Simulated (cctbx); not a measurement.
# What bonding does to the structure factors of SnPd₃

SnPd₃ (space group Pm3̄m, No. 221), with a = 4.039 Å. Static structure factors of the conventional cell, from a PBE density from GPAW (a 450 eV cutoff and 6 × 6 × 6 k-points), are set against those of free spherical atoms at the same places. The geometry is the one relaxed with PBE. The right panel gives the relative changes of the structure factors for X-rays and for electrons, without the weakest reflections.

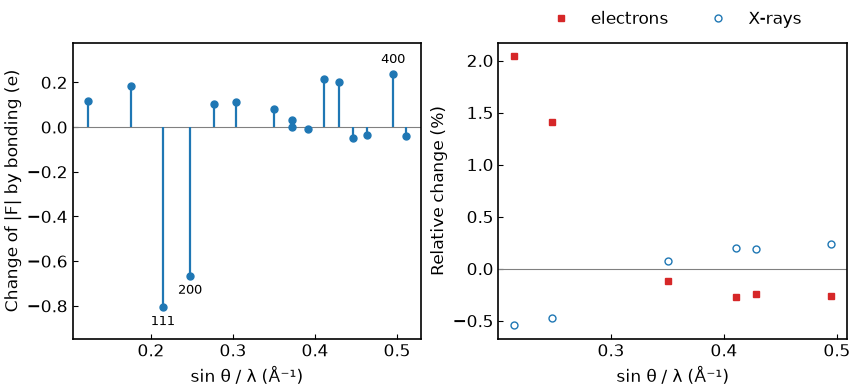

Among the reflections shown the largest change is on 111: |F| goes from 148.49 to 147.68 e, a change of −0.5 %. Past 0.35 Å⁻¹ no reflection shown changes by more than 0.24 e. The outer electrons, which bonding moves, are spread out in space, so they scatter to low angles; the compact cores rule the rest. Electrons feel the nuclei and the electrons together, and at low angles the two nearly cancel, so the same change of density weighs more: for electrons the structure factor of 111 changes by 2.0 %, for X-rays by −0.5 %.

The structure is taken as given: this run doesn't tell whether it is the form that the compound takes at room conditions.

Values given without a source come from calculations.

Wall times in the study that this comes from, which may hold more runs than are used here (SnPd3), on shared hosts:

| program | run | level | atoms | k-mesh | cutoff | hardware | wall time |
| --- | --- | --- | --- | --- | --- | --- | --- |
| GPAW | SCF and density | PBE | 4 | 6×6×6 | 450 eV | 4 MPI ranks of Arm Neoverse N1 | 18 s |
| cctbx | structure factors | – | – | – | – | 1 thread of Arm Neoverse N1 | 0.53 s |

Each time is that of one step. Some steps read the files of earlier runs, which need not all be listed here.
